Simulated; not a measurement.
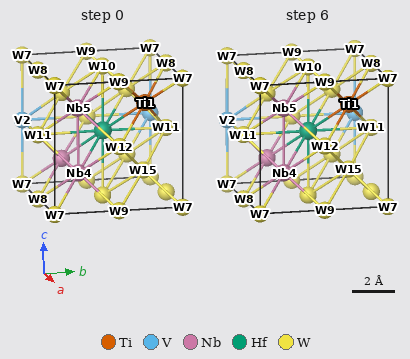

The structure of solid HfTiNb3VW10 (a generated structure, set up in P1) (coarse preliminary run) before (left) and after (right) a relaxation, at one scale.

A ball-and-stick model of the cell of the calculation, seen slightly off an axis.

Case: elements placed on the bcc lattice with unlike neighbours, relaxed further on a centred mesh.

These are results of an electronic-structure code, DFT PBE, scalar-relativistic, plane waves, PAW, not measurements. Settings: plane-wave cutoff 420 eV; k-point mesh 3 × 3 × 3; occupations gaussian; smearing width 0.1 eV; no spin polarisation; cell and atoms relaxed; force threshold 0.04 eV/Å; at most 25 steps.

Q: What changed between the two?

A: After 3 accepted moves (6 points after the start) the energy has fallen by 11.1 meV per atom. Largest force component: 0.98 eV/Å at the start, 0.016 eV/Å at the end. The pressure goes from −2.23 to −0.01 GPa. The line search rejected the trial steps at points 1, 3 of the run. The SCF was repeated once at an unchanged geometry on a basis and grid sized afresh for the cell, which shifted the energy by 0.1 meV per atom at most. The atom that moves furthest relative to the cell is the Ti atom (0.11 Å along [−2 −2 −3]). Largest moves by element: Ti 0.11 Å, Nb 0.05 Å, V 0.05 Å, W 0.04 Å, Hf 0.02 Å. Cell: a 6.456 → 6.432 Å (−0.4 %), b 6.445 → 6.424 Å (−0.3 %), c 6.455 → 6.421 Å (−0.5 %), α 90.3° → 90.2°, β 90.5° → 90.1°, γ 90.5° → 89.8°. Volume −1.2 %. Among the contacts that change: Ti–W 2.627 → 2.736 Å, Ti–W 2.888 → 2.787 Å, Ti–W 3.079 → 3.176 Å, Hf–Ti 2.905 → 2.812 Å. The space group stays P1 (No. 1). The run took 4.2 min on 4 threads of Intel(R) Xeon(R) Processor @ 2.50GHz (Skylake/Cascade Lake), with other jobs on the host, peak memory 1.4 GiB.
